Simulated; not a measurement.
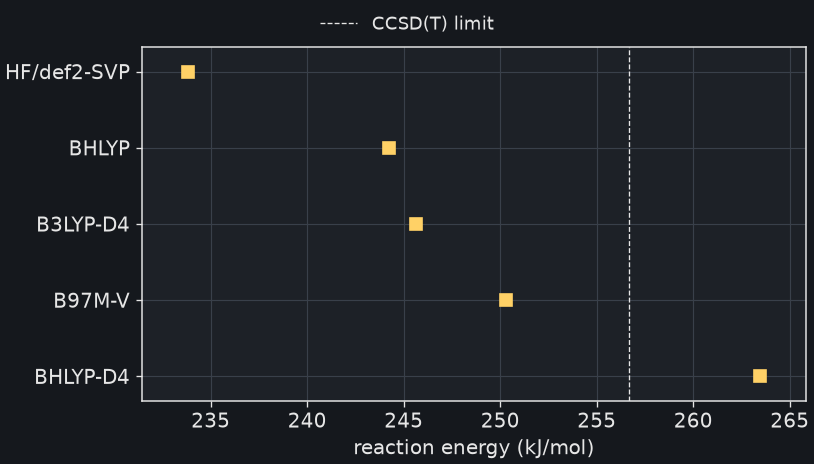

Electronic reaction energy of CH₈OSSi₂ (CO[SiH2]S[SiH3]) → SiH₄S ([SiH3]S) + CH₄OSi (CO[SiH]) [singlet] (SMILES in brackets) at several levels (functionals in def2-TZVPP unless a basis is named), isolated molecules at PBE0-D4 triple-zeta geometries, minima by their frequencies, no zero-point or thermal terms. The line is frozen-core CCSD(T) at the basis limit (MP2 extrapolated from triple and quadruple zeta, plus CCSD(T) less MP2 in a smaller set). No dispersion term is added to BHLYP. The distance of HF/def2-SVP to the limit includes basis error. The limit lies 9.6 kJ/mol from CCSD(T)/def2-TZVPP, so the line itself is uncertain by a part of that.

Which level comes closest to the line (CCSD(T) limit), and which misses most?

Closest B97M-V (250.3 kJ/mol), against 256.7 kJ/mol; farthest HF/def2-SVP (233.8 kJ/mol).

Give the values.

| level | kJ/mol | less CCSD(T) limit |
| --- | --- | --- |
| HF/def2-SVP | 233.8 | −22.9 |
| BHLYP | 244.3 | −12.4 |
| B3LYP-D4 | 245.6 | −11.0 |
| B97M-V | 250.3 | −6.4 |
| BHLYP-D4 | 263.5 | 6.8 |
| CCSD(T) limit | 256.7 | 0.0 |

Caveats: one conformer of each flexible molecule.
